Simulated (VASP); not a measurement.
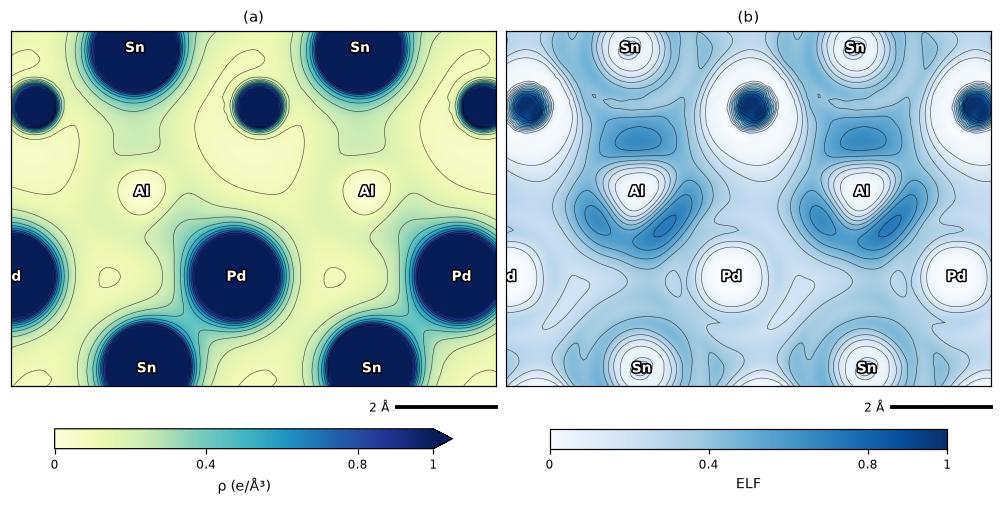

Figure 1: LiAlSnPd. (a) valence electron density; (b) ELF on the (11̄0) plane of the conventional cell.

Space group P1; a generated structure, not necessarily the stable one; not relaxed (largest force 1.8 eV/Å); computed pressure about 8 GPa in this cell.

Computed with VASP 6.6.1, Kohn-Sham DFT of a periodic cell, PBE, VASP PAW PBE potentials, recommended.

```yaml
crystal:
  lattice:
    - [3.12242, 3.19540, -0.05314]
    - [-0.02834, 3.17060, 3.19728]
    - [3.15189, -0.08261, 3.25155]
  atoms:
    - { symbol: Sn, position: [0.98450, 0.97584, 0.03953] }
    - { symbol: Li, position: [0.86255, 0.73658, 0.76451] }
    - { symbol: Al, position: [0.51498, 0.55007, 0.49462] }
    - { symbol: Pd, position: [0.25660, 0.27714, 0.16554] }
```

Interpret the plot.

Answer. Atoms in the plane: Sn, Al and Pd.
Atoms just off the plane (Li, 0.3 Å away) can leave unmarked features too.
Al–Pd (2.56 Å): the density is about 0.38 e/Å³ at the midpoint; the ELF is about 0.50 at the midpoint.
Sn–Pd (2.58 Å): ρ is about 0.43 e/Å³ halfway; the ELF is about 0.35 at the midpoint.
Between the atoms the lowest density in this plane is 0.05 e/Å³.

Run time: the PBE single point behind this (4 atoms in its input) took 82 s on one MPI rank of Intel Xeon Platinum 8488C (Sapphire Rapids). Command: `mpirun -np 1 vasp_std > vasp.out`. The host was shared, so the time is rough.
